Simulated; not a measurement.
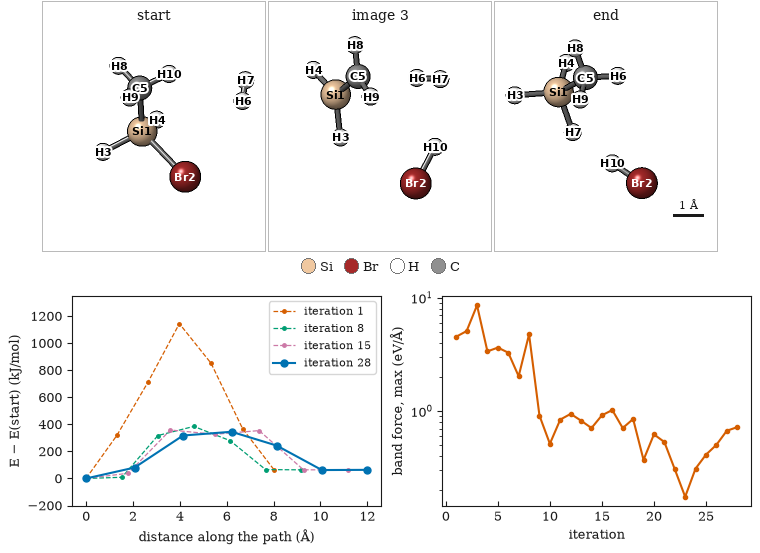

NEB run on CH$_{7}$BrSi, made up at the start of CH5BrSi and H2. Images are numbered from 0 (start) to 6 (end). The plot follows the band through its iterations. The picture is a ball-and-stick view, seen at a tilt.

Computed with RKS PBE0-D4/def2-SVP. Set-up: 5 movable images; climbing image.

How did the profile develop, and is the result final?

Answer. The result isn't final. The run hit its time limit after 28 iterations, unconverged. The largest component of the band force went from 4.5 to 0.72 eV/Å. The barrier read from it is provisional: over the last two iterations the highest image moved from 337.5 kJ/mol to 345.0 kJ/mol. The largest force component is 0.52 eV/Å at the start and 0.26 eV/Å at the end; unless such forces sit on atoms held in place, that end is no minimum, and the barrier measured from it can be far off. The settings are unsound (end atoms swapped), so the numbers of this run aren't to be trusted. The first iteration put the highest image at 1144.1 kJ/mol. The energy climbs by 345.0 kJ/mol to image 3 and then falls by 281.4 kJ/mol, so the end point sits at +63.6 kJ/mol.

Limits of the set-up: the start holds two separate molecules, 3.0 Å apart at their closest, whose relative position is a soft coordinate.

Cost: 2.5 min on 4 threads of Arm Neoverse V2 (shared host).
